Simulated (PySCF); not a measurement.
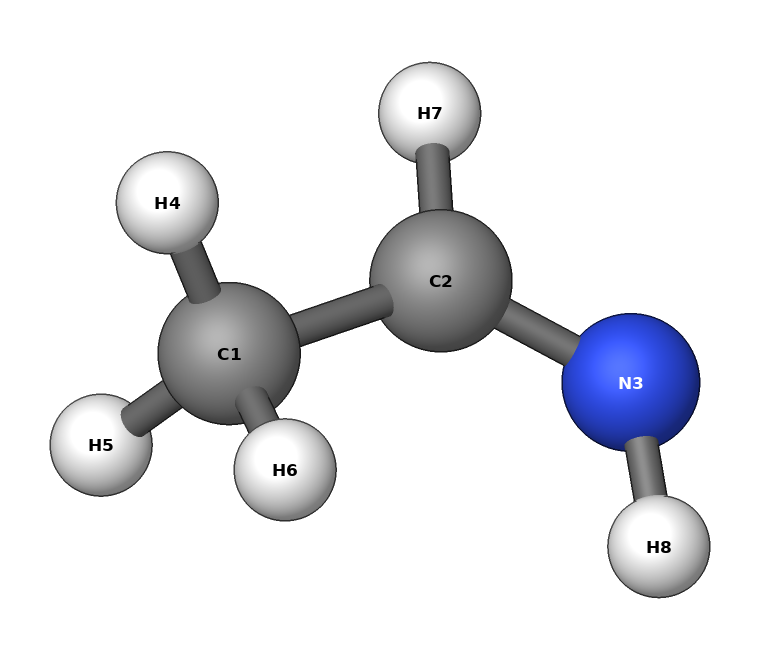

The questions are on isotropic NMR shieldings of the H atoms. Geometry: a frame of a GFN2-xTB molecular-dynamics simulation, not a minimum. Properties computed with GIAO PBE0/pcSseg-1 NMR shielding, non-relativistic, gas phase (PySCF 2.14.0).

List the isotropic NMR shieldings of the H atoms.

```json
{"atom": "H4", "σ (ppm)": "30.78"}
{"atom": "H5", "σ (ppm)": "28.92"}
{"atom": "H6", "σ (ppm)": "31.60"}
{"atom": "H7", "σ (ppm)": "22.19"}
{"atom": "H8", "σ (ppm)": "19.69"}
```

The PBE0/pcSseg-1 NMR shielding run behind this (8 atoms in its input) took 6.6 s on one thread of Intel Xeon at 2.5 GHz, with a peak memory of 0.44 GiB. The host was shared, so the time is rough.
